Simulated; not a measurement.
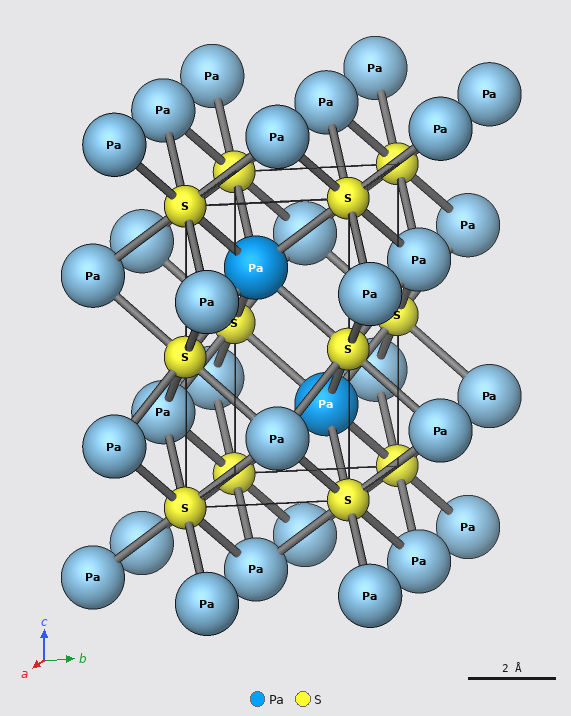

Ball-and-stick model, viewed slightly off an axis. The frame is the unit cell; atoms at its boundary are shown with their periodic copies. Outside the box, the atoms bonded to those within are drawn, in fainter colours. Cell: a = 3.87 Å, b = 3.85 Å, c = 7.12 Å, α = 90.00°, β = 90.00°, γ = 119.90°.

The initial geometry was a structure type filled with these elements by a generator (whether the compound takes this form wasn't checked). Earlier steps of the study may have refined or changed the cell and positions. A calculation with the program used it as input.

Q: Characterise what is shown.

A: The material is PaS. Strictly the space group is Cmcm (No. 63, within 0.01 Å). It is a distorted form of a primitive hexagonal structure, space group P6_3/mmc (No. 194) within 0.25 Å: anti-NiAs type. Counting shared atoms by their share gives 2 Pa, 2 S, or 4 atoms. Around each Pa lie six S in a trigonal prismatic arrangement at about 2.8 Å. S is linked to six Pa in a distorted octahedral arrangement at about 2.8 Å. The bonds build a three-dimensional framework.

Computed with DFT PBE+U, scalar-relativistic, plane waves, PAW. Settings: a basis cut at 420 eV, 8×8×4 k-mesh, Gaussian smearing of 0.05 eV, U_eff = 3.00 eV on Pa f, collinear spins.

Q: Which atoms carry magnetic moments in this run, and how do they order?

A: The state reached is ferromagnetic. Sizes: Pa 0.9 μB; net moment 2.3 μB in the run's cell of 4 atoms.

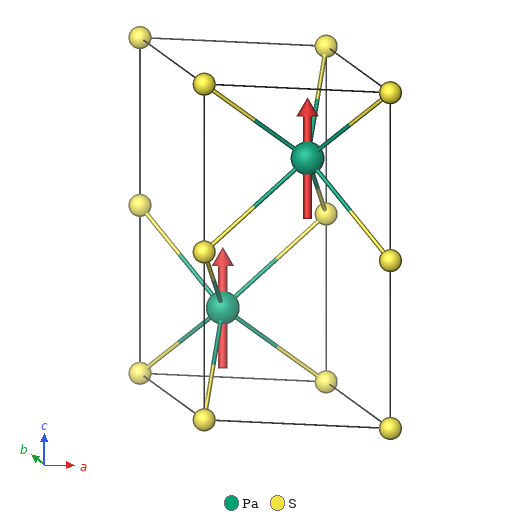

Site moments above 0.25 μB as arrows, small induced ones on non-metal atoms left out (red along the largest or up, blue against, purple across). The run's cell of 4 atoms is drawn, so axes and origin can differ from the first picture.

Q: Does it come out as a metal, or with a gap?

A: A metal: bands cross the Fermi level.

Q: Does this geometry sit at a stationary point of the energy?

A: No. The largest force is 0.13 eV/Å, on Pa. The pressure is -0.9 GPa, so the cell would contract. The stress isn't hydrostatic: its largest component is 2.0 GPa.

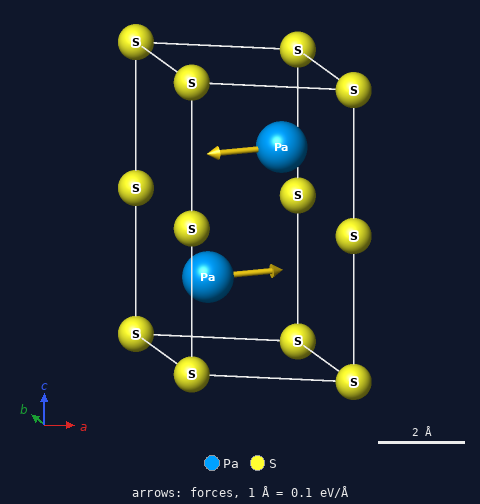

The forces as arrows. The run's cell of 4 atoms is drawn, so axes and origin can differ from the first picture.

Run time: a run of the PBE+U single point behind this (4 atoms in its input) needed 48 s of wall time on 2 threads of Arm Neoverse V1, with a peak memory of 0.66 GiB. Launch command: `dft run input.yaml --threads 2 --pin off --max-ram 3072MiB --backend cpu --events-out ev --progress --plain --runs-dir out`. The host was shared with other jobs. The program was a development build.
